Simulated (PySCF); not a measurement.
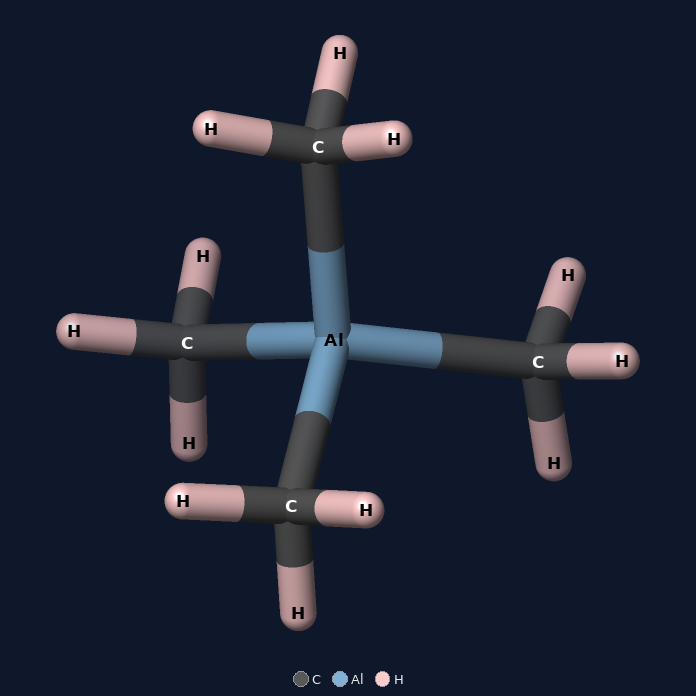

Charge −1, singlet. The computed structure is the end point of a GFN2-xTB optimisation. No frequency run is at hand to confirm it as a minimum. Method: CAM-B3LYP/def2-SVPD, gas phase (PySCF 2.14.0).

> What is the mean static polarisability?

93.3 bohr³.

> What is the HOMO energy (Kohn–Sham orbital)?

−3.64 eV.

The geometry is semi-empirical. Around Al such bond lengths and angles can be off by a tenth of an ångström or more and by several degrees, and values that hang on the shape move with them.

Cost: the TDDFT CAM-B3LYP/def2-SVPD run behind this (17 atoms in its input) needed 32 s on one thread (processor not recorded).
